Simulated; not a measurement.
# Density of states of amorphous Ge at 4.34 g/cm³ by PBEsol, PBE and r²SCAN

Amorphous Ge at 4.34 g/cm³. The cell has 72 atoms. It was melted and quenched with a classical force field, then relaxed with PBE. The same atoms were then run with PBEsol, PBE and r²SCAN, each at the Γ point alone. Each curve has its zero at its own highest filled level.

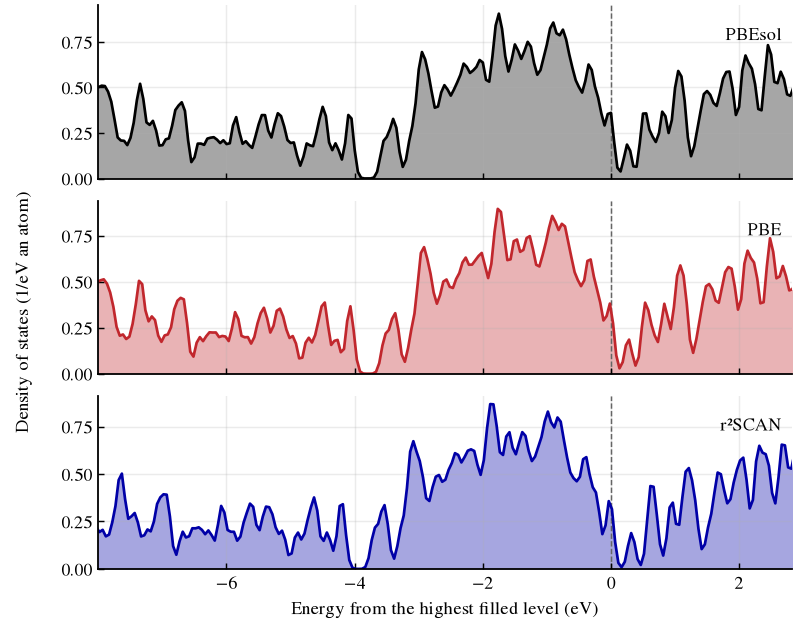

| functional | gap (eV) |
| --- | --- |
| PBEsol | 0.26 |
| PBE | 0.27 |
| r²SCAN | 0.32 |

From PBEsol to r²SCAN the gap grows by 0.06 eV, from 0.26 to 0.32 eV.

Values given without a source come from calculations.

Measured cost of the runs behind these results (SCF and DOS, Ge, 72 atoms, k-mesh 1×1×1), all on 4 threads of Arm Neoverse V1, shared host:

| level | cutoff | wall time |
| --- | --- | --- |
| PBE | 420 eV | 70 s |
| r2SCAN | 500 eV | 2.5 min |
| PBEsol | 420 eV | 72 s |
